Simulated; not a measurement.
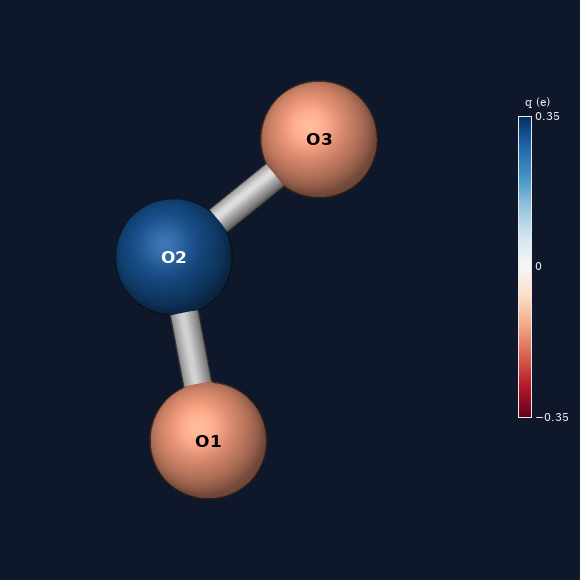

Atoms are coloured by their Mulliken charges. The geometry was computed by an optimisation with PBE0-D4/def2-TZVP. No frequency run is at hand to confirm it as a minimum. Method: RKS PBE0-D4/def2-TZVP.

Give the Mulliken charges atom by atom.

| atom | value (e) |
| --- | --- |
| O1 | −0.15 |
| O2 | 0.31 |
| O3 | −0.15 |

Mulliken values depend strongly on the basis set and can even reverse the polarity of a bond.

The PBE0-D4/def2-TZVP relaxation behind this (3 atoms in its input) took 4.3 s on 2 threads (processor not recorded). The program was a development build.
